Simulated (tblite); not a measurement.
## Run report: SF$_{6}$, geometry relaxation (part 1 of 2)

The run: geometry relaxation of SF$_{6}$ (sulfur hexafluoride). Method and program: GFN2-xTB geometry optimisation, gas phase (tblite 0.8.0).

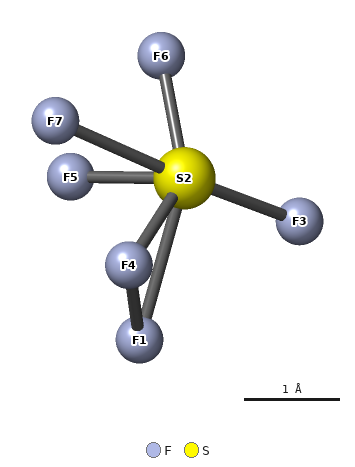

Figure 1. The input geometry (ball-and-stick view, seen at a tilt; atoms are numbered from 1 in the order of the input). Bond lengths as drawn: F–F 1.35 Å and F–S 1.42 to 1.77 Å.

## Input
```
{"job": {"kind": "relax", "xc": "GFN2-xTB", "basis": "xTB"}, "charge": 0, "multiplicity": 1}
F     -0.062300    -1.187200    -0.850800
S      0.299400    -0.010800     0.413600
F      1.862300    -0.141500    -0.124500
F     -0.682300    -1.127900     0.341800
F     -0.401700     0.748000    -0.558500
F      0.351400     1.409000     0.686600
F     -1.360200     0.320200     0.937200
```

The first line tells a small driver script what to run in tblite; the rest is the geometry in Å.

Run as:
```bash
OMP_NUM_THREADS=1 python <driver script> task.json out
```

## Output
```
step      E/eV     max force
  0    -847.08816   19.316
  1    -856.03570    6.877
  2    -857.85584    3.183
  3    -858.93650    2.115
  4    -859.30725    1.715
  5    -859.55080    1.773
  6    -859.89930    2.463
  7    -860.26992    2.431
  8    -860.75845    2.396
  9    -861.16648    3.758
 10    -861.46301    1.953
 11    -861.72634    2.404
 12    -861.86575    1.928
 13    -862.09505    1.514
 14    -862.30596    1.512
 15    -862.44819    1.322
 16    -862.59978    1.774
 17    -862.67649    1.333
 18    -862.76678    1.068
 19    -862.80830    0.962
 20    -863.11813    1.881
 21    -863.30515    3.590
 22    -863.50695    3.158
 23    -863.87666    1.549
 24    -863.95282    0.901
 25    -863.99558    0.692
 26    -864.04745    0.896
 27    -864.08207    0.434
 28    -864.09062    0.322
 29    -864.09635    0.224
 30    -864.09993    0.190
 31    -864.10225    0.113
 32    -864.10271    0.050
 33    -864.10288    0.031
 34    -864.10296    0.020
 35    -864.10300    0.014
 36    -864.10301    0.008
```

## Trajectory as extended XYZ (Å, eV, eV/Å), 37 frames, from step=0 to step=36
```
7
Properties=species:S:1:pos:R:3:forces:R:3 step=0 energy=-847.08816
F    -0.0623   -1.1872   -0.8508    6.0160  -5.0450 -13.0430
S     0.2994   -0.0108    0.4136    4.7220   2.6640   7.9820
F     1.8623   -0.1415   -0.1245    2.8940   0.1730  -1.7470
F    -0.6823   -1.1279    0.3418  -11.4740 -13.6310   5.9810
F    -0.4017    0.7480   -0.5585   -5.4520  -0.9370 -17.7730
F     0.3514    1.4090    0.6866    8.3270  13.4900  11.0360
F    -1.3602    0.3202    0.9372   -5.0320   3.2850   7.5650
7
Properties=species:S:1:pos:R:3:forces:R:3 step=1 energy=-856.03570
F     0.0000   -1.2395   -0.9859    2.8770  -2.4120  -4.6830
S     0.3483    0.0168    0.4963   -1.9510   2.1910  -0.7290
F     1.8923   -0.1397   -0.1426    0.7830   0.1970  -0.0550
F    -0.8011   -1.2690    0.4037   -3.2670  -5.5710   2.3630
F    -0.4582    0.7383   -0.7425    0.2920   0.1950  -2.8340
F     0.4376    1.5487    0.8009    2.4360   3.3140   2.5140
F    -1.4123    0.3542    1.0156   -1.1690   2.0870   3.4240
7
Properties=species:S:1:pos:R:3:forces:R:3 step=2 energy=-857.85584
F     0.0514   -1.2826   -1.0674    1.4860  -1.3460  -1.7850
S     0.3074    0.0573    0.4767   -2.7070   0.8410  -1.4480
F     1.9054   -0.1361   -0.1425   -0.2430   0.2520   0.5040
F    -0.8563   -1.3673    0.4452   -0.7100  -2.7870   0.9500
F    -0.4488    0.7427   -0.7850    0.2530   0.3950  -1.5360
F     0.4790    1.6034    0.8418    1.6240   1.4430   1.4530
F    -1.4314    0.3923    1.0765    0.2970   1.2010   1.8610
7
Properties=species:S:1:pos:R:3:forces:R:3 step=3 energy=-858.93650
F     0.1120   -1.3362   -1.1467    0.7250  -0.3760  -0.3040
S     0.2148    0.0958    0.4274   -2.0020  -0.0960  -0.6760
F     1.9030   -0.1275   -0.1279   -1.1380   0.3070   0.8100
F    -0.8956   -1.4812    0.4869    0.5600  -0.7210   0.4700
F    -0.4376    0.7557   -0.8425   -0.1610   0.8070  -1.1560
F     0.5395    1.6632    0.8971    0.7000  -0.4690   0.3980
F    -1.4295    0.4401    1.1511    1.3150   0.5490   0.4570
7
Properties=species:S:1:pos:R:3:forces:R:3 step=4 energy=-859.30725
F     0.1573   -1.3700   -1.1948    0.4520   0.1590   0.1050
S     0.1338    0.1133    0.3941   -0.8960  -0.6980  -0.2260
F     1.8794   -0.1173   -0.1053   -1.4600   0.2990   0.8490
F    -0.9067   -1.5528    0.5187    0.8160   0.3790   0.5030
F    -0.4367    0.7785   -0.8967   -0.3810   0.9040  -0.9760
F     0.5830    1.6834    0.9325    0.1160  -1.2550  -0.0790
F    -1.4034    0.4747    1.1969    1.3530   0.2120  -0.1760
7
Properties=species:S:1:pos:R:3:forces:R:3 step=5 energy=-859.55080
F     0.1968   -1.3896   -1.2279    0.3350   0.5960   0.2490
S     0.0685    0.1120    0.3701   -0.0100  -1.0430  -0.6820
F     1.8379   -0.1052   -0.0756   -1.5400   0.2270   0.8480
F    -0.9024   -1.5943    0.5512    0.8530   1.0900   0.7020
F    -0.4440    0.8097   -0.9525   -0.3470   0.7020  -0.4240
F     0.6138    1.6753    0.9554   -0.2630  -1.6230  -0.3130
F    -1.3640    0.5018    1.2247    0.9720   0.0520  -0.3800
7
Properties=species:S:1:pos:R:3:forces:R:3 step=6 energy=-859.89930
F     0.2568   -1.4005   -1.2670   -0.0070   1.1920   0.6400
S    -0.0134    0.0853    0.3221    1.3930  -1.2340  -1.6130
F     1.7479   -0.0843   -0.0172   -1.3220  -0.0960   0.6920
F    -0.8786   -1.6231    0.6116    0.8580   1.7930   0.7540
F    -0.4626    0.8658   -1.0367   -0.2590   0.2760   0.4090
F     0.6485    1.6282    0.9796   -0.6830  -1.7640  -0.5440
F    -1.2920    0.5384    1.2530    0.0190  -0.1660  -0.3390
7
Properties=species:S:1:pos:R:3:forces:R:3 step=7 energy=-860.26992
F     0.2992   -1.3812   -1.2760   -0.4740   1.5190   1.1230
S    -0.0483    0.0337    0.2627    1.6080  -0.5830  -1.7280
F     1.6447   -0.0690    0.0446   -0.2440  -0.8750   0.1570
F    -0.8349   -1.6002    0.6698    0.8810   1.7680   0.4030
F    -0.4876    0.9195   -1.0999   -0.1340  -0.2010   0.8580
F     0.6594    1.5470    0.9840   -0.8060  -1.1570  -0.5320
F    -1.2259    0.5600    1.2603   -0.8310  -0.4710  -0.2800
7
Properties=species:S:1:pos:R:3:forces:R:3 step=8 energy=-860.75845
F     0.2919   -1.3229   -1.2296   -0.5860   1.7560   1.2640
S    -0.0078   -0.0219    0.2205   -0.5580   0.5080  -1.6570
F     1.5806   -0.0793    0.0782    1.7560  -1.6110  -0.2450
F    -0.7770   -1.5123    0.6938    0.8290   0.8170   0.4620
F    -0.5110    0.9436   -1.1049    0.0650  -0.5190   0.9300
F     0.6298    1.4572    0.9575   -0.4710  -0.2890  -0.3000
F    -1.1999    0.5453    1.2300   -1.0350  -0.6620  -0.4540
7
Properties=species:S:1:pos:R:3:forces:R:3 step=9 energy=-861.16648
F     0.2405   -1.2314   -1.1414   -0.1980   1.4420   0.4270
S     0.0597   -0.0539    0.1953   -3.0220   1.5940  -1.5650
F     1.6012   -0.1245    0.0738    2.5020  -1.3280   0.0890
F    -0.7203   -1.3967    0.6894    0.6880  -1.3940   1.0710
F    -0.5251    0.9290   -1.0525    0.2310  -0.4640   0.5110
F     0.5740    1.3902    0.9122    0.5010   0.1760  -0.0420
F    -1.2235    0.4971    1.1687   -0.7030  -0.0260  -0.4910
7
Properties=species:S:1:pos:R:3:forces:R:3 step=10 energy=-861.46301
F     0.2274   -1.1928   -1.1206   -0.2230   1.1690  -0.0160
S     0.0429   -0.0385    0.1681   -1.6520   0.8330  -0.6270
F     1.6410   -0.1527    0.0722    1.0790  -0.9200   0.3390
F    -0.7038   -1.3932    0.7045    0.8150  -1.3750   1.0280
F    -0.5255    0.9168   -1.0353   -0.0040   0.0120  -0.0120
F     0.5696    1.3831    0.9044    0.5340   0.0520  -0.1190
F    -1.2449    0.4871    1.1522   -0.5490   0.2300  -0.5930
7
Properties=species:S:1:pos:R:3:forces:R:3 step=11 energy=-861.72634
F     0.2187   -1.1010   -1.0945   -0.6170  -0.0340  -1.2230
S    -0.0100   -0.0283    0.0951    0.5330   0.4880   2.2930
F     1.6664   -0.2098    0.1035   -0.1250  -0.7040   0.3250
F    -0.6406   -1.4015    0.7726    1.0580  -0.9080   0.4710
F    -0.5400    0.9253   -1.0412   -0.3860   0.6570  -0.7030
F     0.5767    1.3388    0.8916    0.2870   0.2520  -0.2450
F    -1.2645    0.4862    1.1184   -0.7500   0.2490  -0.9180
7
Properties=species:S:1:pos:R:3:forces:R:3 step=12 energy=-861.86575
F     0.2052   -1.0913   -1.1136   -0.6530   0.2670  -0.6500
S    -0.0208   -0.0031    0.1187    1.0820  -0.8670   1.3400
F     1.6911   -0.2326    0.1050   -0.7000  -0.4070   0.4580
F    -0.6237   -1.4369    0.7870    1.0490  -0.0680   0.4210
F    -0.5404    0.9271   -1.0420   -0.4280   0.8560  -0.6220
F     0.5874    1.3548    0.8881    0.1110   0.1110  -0.1420
F    -1.2920    0.4919    1.1022   -0.4620   0.1080  -0.8050
7
Properties=species:S:1:pos:R:3:forces:R:3 step=13 energy=-862.09505
F     0.1645   -1.0241   -1.1209   -0.5990  -0.3030  -0.7190
S    -0.0265    0.0028    0.1398    1.1960  -0.8950   0.2480
F     1.7122   -0.2950    0.1320   -1.2370  -0.1640   0.5150
F    -0.5416   -1.4535    0.8374    0.9780   0.3990   0.3690
F    -0.5584    0.9523   -1.0487   -0.1740   0.7010  -0.0610
F     0.5922    1.3364    0.8654    0.1030   0.3450   0.2210
F    -1.3358    0.4909    1.0405   -0.2670  -0.0830  -0.5730
7
Properties=species:S:1:pos:R:3:forces:R:3 step=14 energy=-862.30596
F     0.1100   -0.9533   -1.1469   -0.4770  -0.9410  -0.5530
S    -0.0244   -0.0043    0.1575    0.9680  -0.3220  -0.8520
F     1.7018   -0.3731    0.1825   -1.4770  -0.0320   0.3240
F    -0.4159   -1.4612    0.9124    0.6900   0.8300   0.0960
F    -0.5842    1.0016   -1.0620    0.2810   0.2980   0.6280
F     0.6018    1.3116    0.8454    0.0790   0.6300   0.5840
F    -1.3825    0.4886    0.9566   -0.0630  -0.4620  -0.2260
7
Properties=species:S:1:pos:R:3:forces:R:3 step=15 energy=-862.44819
F     0.0802   -0.9452   -1.1706   -0.4100  -0.8590  -0.2310
S    -0.0069   -0.0153    0.1608    0.2840   0.3430  -1.2450
F     1.6645   -0.4037    0.2114   -1.0860  -0.0630   0.1190
F    -0.3490   -1.4471    0.9438    0.4860   0.7310   0.0610
F    -0.5924    1.0327   -1.0631    0.6090  -0.0540   0.8030
F     0.6069    1.3084    0.8467    0.0380   0.5480   0.6030
F    -1.3967    0.4800    0.9166    0.0780  -0.6450  -0.1100
7
Properties=species:S:1:pos:R:3:forces:R:3 step=16 energy=-862.59978
F     0.0369   -0.9536   -1.2003   -0.3210  -0.5570   0.1230
S     0.0216   -0.0215    0.1416   -1.0830   1.0660  -0.9160
F     1.5932   -0.4394    0.2477    0.2030  -0.0830  -0.2920
F    -0.2600   -1.4085    0.9810    0.0880   0.4170   0.0790
F    -0.5897    1.0686   -1.0517    0.9690  -0.3490   0.6590
F     0.6111    1.3109    0.8607   -0.0550   0.2510   0.4230
F    -1.4064    0.4533    0.8663    0.1990  -0.7450  -0.0750
7
Properties=species:S:1:pos:R:3:forces:R:3 step=17 energy=-862.67649
F     0.0249   -0.9692   -1.2015   -0.3310  -0.3420   0.1580
S     0.0222   -0.0109    0.1252   -1.0720   0.7150  -0.3410
F     1.5816   -0.4409    0.2448    0.3910   0.0190  -0.3850
F    -0.2525   -1.3896    0.9816    0.1140   0.3000   0.1060
F    -0.5735    1.0655   -1.0369    0.8960  -0.1710   0.3460
F     0.6087    1.3198    0.8718   -0.1090   0.0350   0.2700
F    -1.4048    0.4350    0.8605    0.1110  -0.5560  -0.1540
7
Properties=species:S:1:pos:R:3:forces:R:3 step=18 energy=-862.76678
F    -0.0149   -0.9888   -1.1959   -0.3380  -0.0630   0.1950
S     0.0132    0.0162    0.0993   -0.2740  -0.6110   0.8320
F     1.5781   -0.4510    0.2296    0.2260   0.4490  -0.5870
F    -0.2264   -1.3465    0.9888    0.1490   0.0500   0.2390
F    -0.5284    1.0576   -1.0007    0.5660   0.5800  -0.5740
F     0.5983    1.3332    0.8907   -0.1700  -0.3080   0.1230
F    -1.4133    0.3891    0.8336   -0.1590  -0.0970  -0.2270
7
Properties=species:S:1:pos:R:3:forces:R:3 step=19 energy=-862.80830
F    -0.0331   -0.9957   -1.1942   -0.3500   0.0340   0.3190
S     0.0101    0.0153    0.1049   -0.1060  -0.5400   0.5420
F     1.5766   -0.4499    0.2198    0.2300   0.5080  -0.6280
F    -0.2122   -1.3337    0.9953    0.1120  -0.1250   0.3870
F    -0.5092    1.0656   -0.9975    0.5630   0.5320  -0.5710
F     0.5936    1.3336    0.8973   -0.1950  -0.3930   0.1700
F    -1.4192    0.3746    0.8199   -0.2530  -0.0160  -0.2190
7
Properties=species:S:1:pos:R:3:forces:R:3 step=20 energy=-863.11813
F    -0.2080   -1.0268   -1.1638   -0.3010   0.4990   1.0110
S    -0.0172    0.0096    0.1358    1.3760   0.0860  -1.2790
F     1.5759   -0.4485    0.1297   -0.0070   1.0610  -1.0940
F    -0.0653   -1.2335    1.0834   -0.5180  -0.9370   1.3710
F    -0.3365    1.1432   -0.9754    0.3790  -0.1390  -0.4620
F     0.5481    1.3163    0.9546   -0.3530  -0.8530   0.6860
F    -1.4904    0.2494    0.6812   -0.5760   0.2810  -0.2330
7
Properties=species:S:1:pos:R:3:forces:R:3 step=21 energy=-863.30515
F    -0.3801   -1.0657   -1.1110    0.2120   0.9870   1.3360
S    -0.0343    0.0055    0.1589    2.0170   0.7850  -2.8640
F     1.5864   -0.4183    0.0094   -0.6730   1.1260  -1.0500
F     0.0495   -1.1323    1.1671   -0.6300  -1.4400   2.0840
F    -0.1485    1.2076   -0.9524   -0.1430  -0.9510  -0.4710
F     0.4920    1.2921    1.0210   -0.4370  -1.0930   1.0960
F    -1.5584    0.1210    0.5524   -0.3460   0.5870  -0.1320
```

Timing: the GFN2-xTB geometry optimisation behind this (7 atoms in its input) took 1.3 s of wall time on one thread of Arm Neoverse N1. The host was shared with other jobs.
